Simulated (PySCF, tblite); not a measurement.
# C5H14GeO: geometry, infrared bands and NMR shifts

What infrared bands and NMR shifts should C5H14GeO (`CC[C@H](OC)[GeH2][CH3]`) show?

Computed with tblite 0.8.0 and PySCF 2.14.0, with density-fitted response routines of our own, on a single molecule in the gas phase. Atoms are numbered from 0 throughout.

**1. Starting geometry**

21 atoms, charge 0, multiplicity 1; geometry from: force field or distance geometry start.

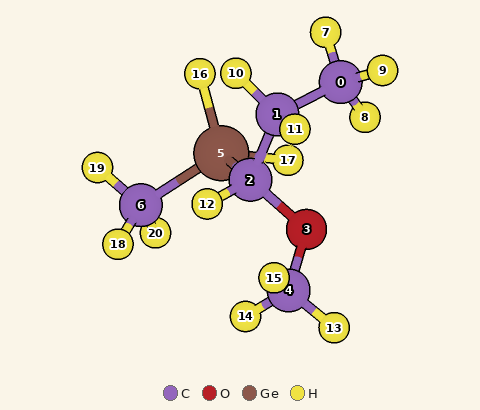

The starting geometry (carbon purple, oxygen red, germanium brown, hydrogen yellow), atoms numbered; sticks join atoms by distance.

**2. Optimising the geometry with GFN2-xTB**

What the job is given:

```
{"job": {"kind": "relax", "xc": "GFN2-xTB", "basis": "xTB"}, "charge": 0, "multiplicity": 1}
C     -1.836600    -1.576300    -0.326600
C     -1.428800    -0.636900     0.782200
C     -0.259000     0.258700     0.353700
O     -0.711700     1.017800    -0.750500
C     -0.751700     2.386900    -0.444800
Ge     1.268800    -0.826000    -0.073300
C      2.966800    -0.035900     0.393900
H     -1.519100    -2.600500    -0.092100
H     -1.422100    -1.297100    -1.314800
H     -2.953700    -1.560800    -0.425800
H     -1.144200    -1.258400     1.650900
H     -2.329500    -0.017500     1.030000
H     -0.069900     0.988900     1.178000
H     -1.101900     2.934000    -1.348000
H      0.300900     2.700700    -0.301400
H     -1.399300     2.595900     0.436100
H      1.137200    -2.150900     0.733400
H      1.165300    -1.175400    -1.594500
H      2.915800     0.947200     0.881800
H      3.557600    -0.732900     1.060400
H      3.606200     0.055600    -0.519700
```

On the command line:

```bash
OMP_NUM_THREADS=1 python probes_run.py task.json out
```

This one command runs all jobs of the session in turn.

Output:

```text
step      E/eV     max force
  0    -647.34195    2.049
  1    -647.56311    0.778
  2    -647.62818    0.462
  3    -647.65523    0.392
  4    -647.69058    0.434
  5    -647.71206    0.288
  6    -647.72747    0.247
  7    -647.73665    0.249
  8    -647.74670    0.328
  9    -647.75634    0.300
 10    -647.76380    0.160
 11    -647.76859    0.133
 12    -647.77286    0.155
 13    -647.77851    0.199
 14    -647.78543    0.221
 15    -647.79200    0.162
 16    -647.79770    0.187
 17    -647.80388    0.183
 18    -647.81156    0.201
 19    -647.82045    0.283
 20    -647.82981    0.311
 21    -647.83992    0.274
 22    -647.85221    0.234
 23    -647.86679    0.267
 24    -647.88016    0.227
 25    -647.89087    0.230
 26    -647.89922    0.331
 27    -647.90601    0.273
 28    -647.91399    0.194
 29    -647.92107    0.107
 30    -647.92476    0.119
 31    -647.92799    0.122
 32    -647.93040    0.125
 33    -647.93277    0.103
 34    -647.93452    0.090
 35    -647.93577    0.066
 36    -647.93682    0.076
 37    -647.93783    0.069
 38    -647.93888    0.083
 39    -647.94000    0.078
 40    -647.94122    0.084
 41    -647.94257    0.084
 42    -647.94417    0.109
 43    -647.94616    0.115
 44    -647.94863    0.109
 45    -647.95145    0.123
 46    -647.95434    0.103
 47    -647.95695    0.109
 48    -647.95910    0.093
 49    -647.96099    0.096
 50    -647.96298    0.111
 51    -647.96500    0.131
 52    -647.96678    0.115
 53    -647.96821    0.105
 54    -647.96925    0.090
 55    -647.97065    0.111
 56    -647.97218    0.093
 57    -647.97410    0.087
 58    -647.97557    0.114
 59    -647.97764    0.121
 60    -647.97935    0.084
 61    -647.98083    0.068
 62    -647.98203    0.071
 63    -647.98293    0.107
 64    -647.98410    0.091
 65    -647.98529    0.067
 66    -647.98702    0.074
 67    -647.98771    0.066
 68    -647.98860    0.056
 69    -647.98918    0.064
 70    -647.98990    0.066
 71    -647.99081    0.072
 72    -647.99197    0.066
 73    -647.99279    0.079
 74    -647.99373    0.059
 75    -647.99480    0.074
 76    -647.99575    0.080
 77    -647.99654    0.058
 78    -647.99719    0.053
 79    -647.99776    0.057
 80    -647.99807    0.073
 81    -647.99856    0.069
 82    -647.99890    0.038
 83    -647.99942    0.031
 84    -647.99966    0.038
 85    -648.00005    0.049
 86    -648.00045    0.049
 87    -648.00111    0.056
 88    -648.00189    0.058
 89    -648.00264    0.064
 90    -648.00329    0.056
 91    -648.00399    0.063
 92    -648.00481    0.070
 93    -648.00569    0.060
 94    -648.00642    0.052
 95    -648.00701    0.050
 96    -648.00763    0.055
 97    -648.00833    0.060
 98    -648.00864    0.090
 99    -648.00947    0.039
100    -648.00989    0.041
101    -648.01028    0.032
102    -648.01046    0.033
103    -648.01066    0.034
104    -648.01081    0.030
105    -648.01099    0.031
106    -648.01121    0.031
107    -648.01151    0.031
108    -648.01189    0.043
109    -648.01233    0.046
110    -648.01287    0.052
111    -648.01356    0.076
112    -648.01441    0.086
113    -648.01517    0.099
114    -648.01596    0.117
115    -648.01696    0.078
116    -648.01828    0.092
117    -648.01889    0.071
118    -648.01993    0.090
119    -648.02093    0.099
120    -648.02185    0.092
121    -648.02315    0.067
122    -648.02505    0.083
123    -648.02642    0.085
124    -648.02501    0.253
125    -648.02796    0.071
126    -648.02861    0.063
127    -648.02968    0.131
128    -648.03049    0.060
129    -648.03121    0.049
130    -648.03388    0.060
131    -648.03512    0.112
132    -648.03624    0.078
133    -648.03728    0.051
134    -648.03785    0.047
135    -648.03829    0.047
136    -648.03892    0.047
137    -648.03946    0.068
138    -648.03972    0.114
139    -648.04031    0.054
140    -648.04073    0.049
141    -648.04133    0.049
142    -648.04185    0.041
143    -648.04234    0.037
144    -648.04272    0.036
145    -648.04308    0.036
146    -648.04339    0.037
147    -648.04363    0.035
148    -648.04379    0.027
149    -648.04391    0.025
150    -648.04401    0.021
151    -648.04411    0.023
152    -648.04420    0.021
153    -648.04427    0.013
154    -648.04433    0.016
155    -648.04437    0.016
156    -648.04441    0.013
157    -648.04443    0.010
158    -648.04444    0.008
```

Step by step: (not every step is listed)

```tsv
step	energy from step 0 (eV)	largest force (eV/Å)
0	0.0000	2.0487
1	-0.2212	0.7783
2	-0.2862	0.4624
3	-0.3133	0.3921
4	-0.3486	0.4341
5	-0.3701	0.2875
6	-0.3855	0.2467
7	-0.3947	0.2494
8	-0.4048	0.3278
22	-0.5103	0.2339
36	-0.5949	0.0760
50	-0.6210	0.1109
64	-0.6422	0.0906
78	-0.6552	0.0526
92	-0.6629	0.0700
106	-0.6693	0.0306
120	-0.6799	0.0918
134	-0.6959	0.0467
148	-0.7018	0.0270
153	-0.7023	0.0134
154	-0.7024	0.0156
155	-0.7024	0.0162
156	-0.7025	0.0125
157	-0.7025	0.0105
158	-0.7025	0.0083
```

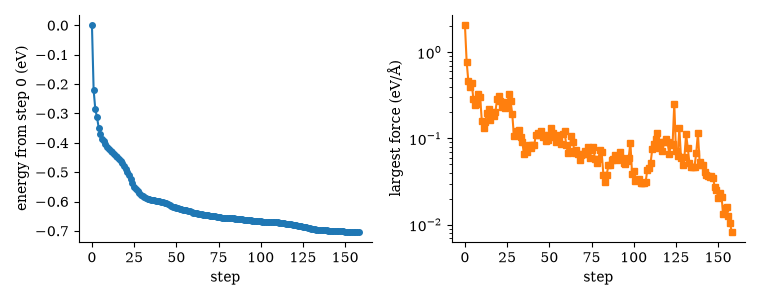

Energy and largest force along the relaxation.

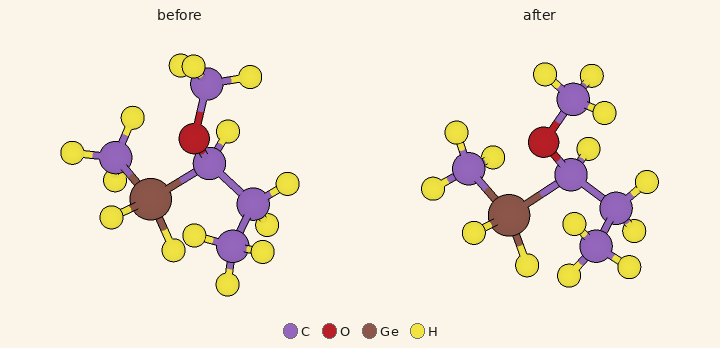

The geometry before (left) and after (right).

Distances of close pairs at the start and the end, largest changes first:

```tsv
bond	before (Å)	after (Å)	change (Å)
C2–Ge5	1.922	1.997	+0.076
Ge5–H17	1.564	1.499	-0.065
C6–H19	1.131	1.087	-0.044
Ge5–H16	1.557	1.513	-0.044
Ge5–C6	1.930	1.969	+0.038
C0–H9	1.122	1.088	-0.034
C6–H20	1.119	1.086	-0.033
C1–H11	1.121	1.094	-0.027
```

The next job starts from the end point, and lists it.

**3. Vibrational analysis with GFN2-xTB**

What the job is given:

```
{"job": {"kind": "ir", "xc": "GFN2-xTB", "basis": "xTB"}, "charge": 0, "multiplicity": 1}
C     -1.942460    -1.327171    -0.381863
C     -1.455971    -0.510681     0.805197
C     -0.120596     0.172818     0.524809
O     -0.140739     1.068364    -0.575303
C     -0.887811     2.242129    -0.387856
Ge     1.374931    -1.020106    -0.049366
C      3.090243    -0.095640     0.230909
H     -1.256926    -2.153063    -0.570682
H     -1.980938    -0.704143    -1.272241
H     -2.933931    -1.732626    -0.192463
H     -1.316270    -1.158851     1.674065
H     -2.206231     0.240015     1.070941
H      0.171186     0.728741     1.432040
H     -0.656240     2.896069    -1.227526
H     -0.609648     2.741077     0.548953
H     -1.965077     2.043965    -0.377363
H      1.360665    -2.330570     0.707074
H      1.199325    -1.348838    -1.501335
H      3.088435     0.853692    -0.297391
H      3.257815     0.101365     1.286926
H      3.921317    -0.689602    -0.138593
```

Output:

```text
mode    cm-1     km/mol
  1      47.8      0.61
  2      80.0      1.03
  3      95.4      0.29
  4     112.7      1.22
  5     126.9      1.05
  6     172.2      3.20
  7     176.9      2.31
  8     207.8      2.35
  9     236.3      3.28
 10     299.7      1.91
 11     339.3      5.09
 12     410.6     41.90
 13     539.8      7.87
 14     586.9     32.02
 15     594.9     17.09
 16     632.8    158.11
 17     688.9     55.37
 18     795.2    246.11
 19     815.2     28.26
 20     821.6     74.65
 21     837.7    112.32
 22     902.6     20.06
 23     966.8     20.96
 24    1049.7      3.95
 25    1062.2     43.11
 26    1117.5     41.58
 27    1121.9      2.96
 28    1135.0      9.38
 29    1156.8      5.52
 30    1222.9      9.83
 31    1255.1      2.03
 32    1307.0     10.35
 33    1324.0      4.59
 34    1345.5      3.36
 35    1405.4      1.26
 36    1408.2      4.47
 37    1458.4      0.25
 38    1461.7      0.13
 39    1471.3      2.33
 40    1486.1      4.10
 41    1490.2      3.74
 42    1491.5      1.60
 43    1498.7      2.39
 44    1909.1    379.86
 45    2024.3    440.75
 46    2798.8     93.53
 47    2902.8     57.91
 48    2928.7     27.09
 49    2944.0     76.04
 50    2965.2     43.89
 51    3003.0     53.08
 52    3012.3     25.37
 53    3016.5     26.96
 54    3023.4     11.63
 55    3023.8     30.42
 56    3030.1     49.56
 57    3038.9     22.19
```

Which atoms move in the most intense modes:

```tsv
cm⁻¹	km/mol	atoms
633	158.1	H16 50 %, C2 10 %
795	246.1	H20 32 %, H16 16 %, H17 14 %, C6 13 %
822	74.7	H18 30 %, H19 24 %, H16 16 %, C6 16 %
838	112.3	H17 45 %, H16 34 %
1909	379.9	H16 90 %
2024	440.8	H17 90 %
2799	93.5	H12 93 %
2944	76.0	H11 70 %, H10 15 %
```

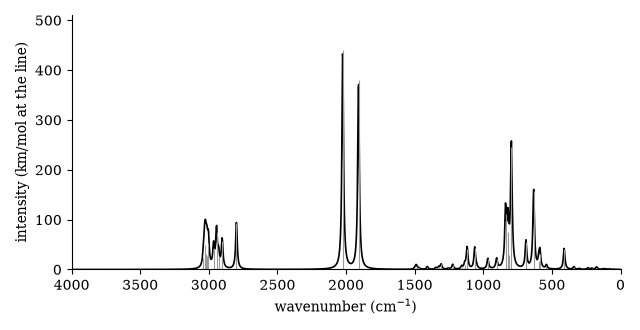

The infrared spectrum from these modes, unscaled. Lines are broadened to a width of 14 cm⁻¹ (Lorentzian).

**4. NMR shieldings: PBE0/pcSseg-1**

Settings changed since step 3:

```diff
@@ -1,2 +1,2 @@
-{"job": {"kind": "ir", "xc": "GFN2-xTB", "basis": "xTB"}, "charge": 0, "multiplicity": 1}
+{"job": {"kind": "nmr", "xc": "PBE0", "basis": "pcSseg-1"}, "charge": 0, "multiplicity": 1}
 C     -1.942460    -1.327171    -0.381863
```

Level: GIAO PBE0/pcSseg-1 NMR shielding, non-relativistic, gas phase.

Output:

```text
coarse grid: 73104 points
cycle   1  E = -2350.2036210000  dE = -1.918e-01  |g| = 1.033e+00  |ddm| = 3.925e+00
cycle   2  E = -2350.1154433415  dE =  8.818e-02  |g| = 1.199e+00  |ddm| = 1.493e+00
cycle   3  E = -2350.3172504447  dE = -2.018e-01  |g| = 1.836e-01  |ddm| = 1.044e+00
cycle   4  E = -2350.3225301793  dE = -5.280e-03  |g| = 6.632e-02  |ddm| = 1.658e-01
cycle   5  E = -2350.3231642029  dE = -6.340e-04  |g| = 8.085e-03  |ddm| = 5.127e-02
cycle   6  E = -2350.3231773313  dE = -1.313e-05  |g| = 2.032e-03  |ddm| = 9.656e-03
cycle   7  E = -2350.3231782812  dE = -9.499e-07  |g| = 6.617e-04  |ddm| = 2.444e-03
final grid: 155496 points
cycle   8  E = -2350.3231934753  dE = -2.882e-08  |g| = 8.307e-04  |ddm| = 2.446e-03
cycle   9  E = -2350.3231933566  dE =  1.187e-07  |g| = 1.088e-03  |ddm| = 1.639e-03
cycle  10  E = -2350.3231936448  dE = -2.881e-07  |g| = 5.466e-05  |ddm| = 9.358e-04
cycle  11  E = -2350.3231936454  dE = -6.612e-10  |g| = 1.071e-05  |ddm| = 5.118e-05
converged SCF energy = -2350.3231936454

GIAO shielding tensors (ppm)
atom      isotropic    diamagn.    paramagn.     s11        s22        s33       span
  0 C      175.367     248.835     -73.468    162.134    179.124    184.842     22.708
  1 C      161.198     249.292     -88.094    148.354    163.064    172.176     23.822
  2 C      104.823     250.633    -145.810     82.536     87.842    144.092     61.556
  3 O      318.732     401.085     -82.353    290.867    318.677    346.651     55.784
  4 C      127.979     244.795    -116.816     87.130    112.523    184.284     97.153
  5 Ge    1479.554    2756.425   -1276.871   1401.986   1474.270   1562.406    160.421
  6 C      194.889     250.266     -55.377    189.275    196.204    199.188      9.913
  7 H       30.895      31.197      -0.303     25.262     31.664     35.758     10.496
  8 H       30.308      31.679      -1.371     25.635     30.119     35.170      9.534
  9 H       30.777      28.668       2.109     25.900     27.672     38.760     12.860
 10 H       30.477      32.061      -1.584     26.469     28.502     36.460      9.991
 11 H       29.337      32.242      -2.906     24.567     28.508     34.936     10.369
 12 H       28.156      34.899      -6.743     26.032     28.351     30.083      4.051
 13 H       27.900      29.524      -1.624     23.738     25.009     34.952     11.214
 14 H       28.967      30.454      -1.487     24.796     26.582     35.523     10.727
 15 H       27.977      30.591      -2.614     23.057     26.197     34.678     11.621
 16 H       27.731      30.589      -2.857     20.532     23.591     39.071     18.539
 17 H       27.793      31.090      -3.298     20.982     24.235     38.161     17.179
 18 H       31.255      31.219       0.036     25.445     29.622     38.698     13.253
 19 H       31.514      30.134       1.380     26.246     28.621     39.675     13.429
 20 H       31.535      28.072       3.463     25.887     27.937     40.780     14.894
```

Wall time 79 s (1 thread of Arm Neoverse N1, shared host); peak memory 0.88 GiB.

Shifts follow as δ = σ(reference) − σ, with reference shieldings (ppm) from runs at the same level and on the same kind of geometry: ¹H TMS 31.72, ¹³C TMS 186.9, ¹⁷O H2O 336.1, ⁷³Ge GeMe4 1331. The references are single molecules in the gas phase, so shifts against H2O, NH3, PH3, H3PO4 or CFCl3 are not on the usual liquid scales and can be off by tens of ppm. Atoms listed in one row are averaged.

```tsv
atoms	environment	σ (ppm)	δ (ppm)
C2	sp3 CH bonded to Ge and O	104.8	82.1
C4	methyl carbon bonded to O	128.0	58.9
C1	sp3 CH2	161.2	25.7
C0	methyl carbon	175.4	11.6
C6	methyl carbon bonded to Ge	194.9	-8.0
H16	hydrogen on a germanium bonded to 2 C	27.73	3.99
H17	hydrogen on a germanium bonded to 2 C	27.79	3.92
H12	hydrogen on an sp3 CH bonded to Ge and O	28.16	3.56
H13, H14, H15	hydrogen on a methyl carbon bonded to O	28.28	3.44
H11	hydrogen on an sp3 CH2	29.34	2.38
H10	hydrogen on an sp3 CH2	30.48	1.24
H7, H8, H9	hydrogen on a methyl carbon	30.66	1.06
H18, H19, H20	hydrogen on a methyl carbon bonded to Ge	31.43	0.28
O3	ether oxygen	318.7	17.3
Ge5	germanium bonded to 2 C, 2 H	1480	-149
```

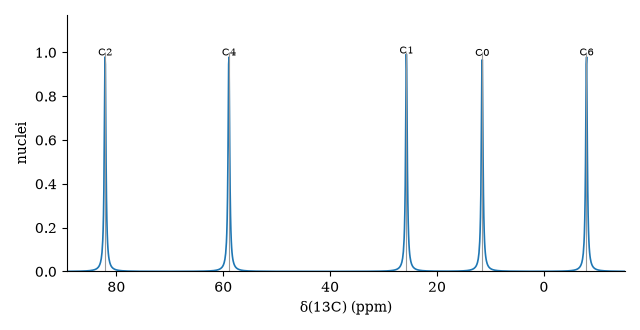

¹³C lines at the computed shifts, without couplings. Lines are broadened to a width of 0.36 ppm (Lorentzian).

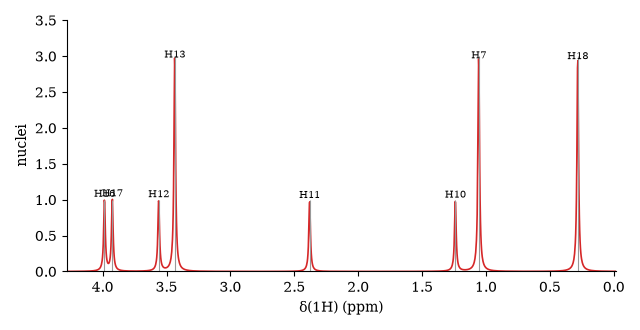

¹H lines at the computed shifts, without couplings. Lines are broadened to a width of 0.01 ppm (Lorentzian).

Charges from the same density, by scheme (e):

```tsv
atoms	Mulliken	IAO	Hirshfeld	ESP fit
C0	-0.28	-0.42	-0.12	-0.14
C1	-0.21	-0.26	-0.08	-0.06
C2	-0.24	-0.13	-0.03	-0.07
O3	-0.53	-0.40	-0.14	-0.25
C4	-0.01	-0.20	-0.04	-0.20
Ge5	0.43	0.64	0.33	0.54
C6	-0.54	-0.67	-0.21	-0.65
```

IAO charges:

C0 -0.42; C1 -0.26; C2 -0.13; O3 -0.40; C4 -0.20; Ge5 0.64; C6 -0.67; H7 0.14; H8 0.15; H9 0.14; H10 0.14; H11 0.13; H12 0.11; H13 0.16; H14 0.12; H15 0.12; H16 -0.12; H17 -0.09; H18 0.16; H19 0.15; H20 0.15

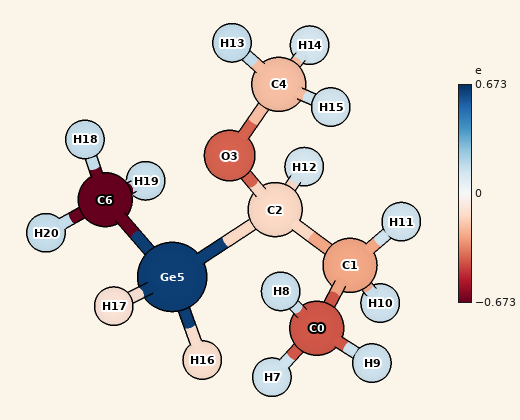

IAO charges, as colours on the atoms.

Mayer bond orders: C0–C1 1.04, C1–C2 1.01, C2–O3 0.87, O3–C4 0.93, C2–Ge5 0.84, Ge5–C6 1.02.

**5. Summary of results**

```
                                                              quantity                                               value
                             strongest single infrared mode (GFN2-xTB)                               2024 cm⁻¹, 441 km/mol
                                          zero-point energy (GFN2-xTB)                                      109.2 kcal/mol
                                ¹³C shifts against TMS (PBE0/pcSseg-1)                    82.1, 58.9, 25.7, 11.6, -8.0 ppm
¹H shifts against TMS (PBE0/pcSseg-1, means over atoms taken as alike)  3.99, 3.92, 3.56, 3.44, 2.38, 1.24, 1.06, 0.28 ppm
                                ¹⁷O shifts against H2O (PBE0/pcSseg-1)                                            17.3 ppm
                             ⁷³Ge shifts against GeMe4 (PBE0/pcSseg-1)                                            -149 ppm
```

Relaxing lowered the energy by 0.702 eV in 158 steps; the close pair that moved most is C2–Ge5, from 1.922 to 1.997 Å. All 57 modes are real, so the xTB geometry is a minimum. The strongest single mode, at 2024 cm⁻¹, moves mainly H17. GFN2-xTB is a fitted tight-binding method: band positions and strengths are rough. Its intensities can rank the bands wrongly. C2 (sp3 CH bonded to Ge and O) lies farthest downfield among carbon, at 82.1 ppm; pulled downfield by the heteroatom. At PBE0/pcSseg-1: The widest tensor belongs to Ge5: span 160 ppm, with a paramagnetic part of -1277 ppm. Spin-orbit coupling is left out, which matters for shieldings and couplings at and beside the heavy atoms.
